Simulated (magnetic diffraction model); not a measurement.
# MnAl₂H₈ above and below its magnetic transition

A calculated neutron powder pattern of MnAl₂H₈, tetragonal, space group P4̄n2 (No. 118); a = 6.067 Å and c = 6.395 Å, at a wavelength of 2.52 Å. The crystal is hypothetical, and its magnetic structure is assumed: collinear order with propagation vector (½, 0, ½), moments of 1.84 μ_B on Mn along [1 1 0]; form factor of Mn²⁺. The upper panel has the moments disordered and leaves out their diffuse scattering.

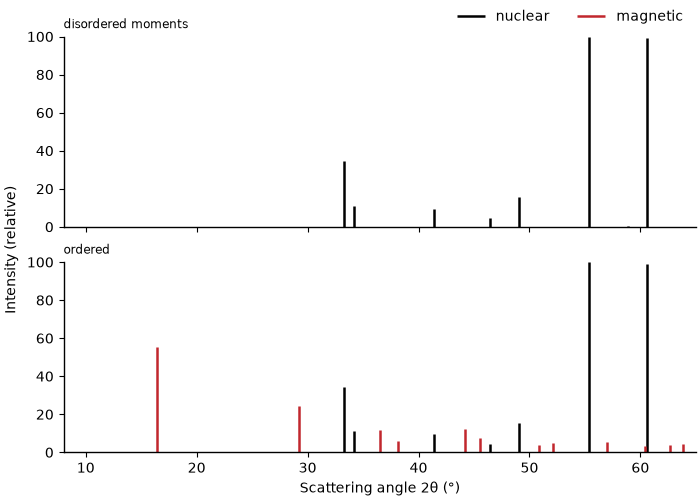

**Which lines in this range appear only when the moments order?** ½ 0 ½ at 16.5°, ½ 1 −½ at 29.2°, ½ 0 −3/2 at 36.5° and ½ 1 3/2 at 44.2°, and 8 others that are weaker or lie close to nuclear lines.

**What do their positions say of the magnetic unit cell?** Their indices aren't whole numbers, so the magnetic cell is larger than the crystal's. Each is a point of the crystal's reciprocal lattice plus or minus (½, 0, ½).
